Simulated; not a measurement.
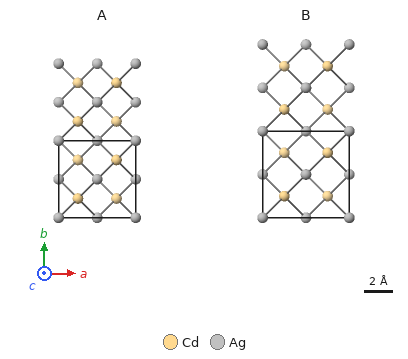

Two geometries of a crystal of CdAg (a generated structure, set up in F-43m) (coarse preliminary run), drawn at one scale. One is the start of a relaxation, the other its converged end. A ball-and-stick model of the conventional cell (4 times the calculation's cell), repeated 1 × 2 × 1 with one cell outlined, seen along the c axis. Lengths and directions refer to the drawn axes.

The calculation used an electronic-structure code, DFT PBE, scalar-relativistic, plane waves, PAW. Set-up: plane-wave cutoff 420 eV; k-point mesh 6 × 6 × 6; occupations gaussian; smearing width 0.1 eV; no spin polarisation; cell and atoms relaxed; force threshold 0.04 eV/Å; at most 70 steps.

Which one is relaxed?

Structure B is the relaxed one. Over 5 accepted moves (7 points after the start) the energy falls by 1.039 eV per cell of the calculation. All forces vanish by symmetry, so only the cell relaxes. Pressure: 25.16 GPa at the start and 0.27 GPa at the end. The SCF was repeated twice at an unchanged geometry on a basis and grid sized afresh for the cell, which shifted the energy by 21.3 meV per cell of the calculation at most. The atoms keep their places relative to the cell (all moves are under 0.005 Å). The drawn cell changes as follows: a = b = c 5.652 → 6.354 Å (+12.4 %); the volume changes by +42.1 %. Some distances before and after: Ag–Cd 2.447 → 2.751 Å. The space group stays F-43m (No. 216). The run took 29 s on 1 thread of Arm Neoverse N1, on a shared host, peak memory 0.33 GiB.
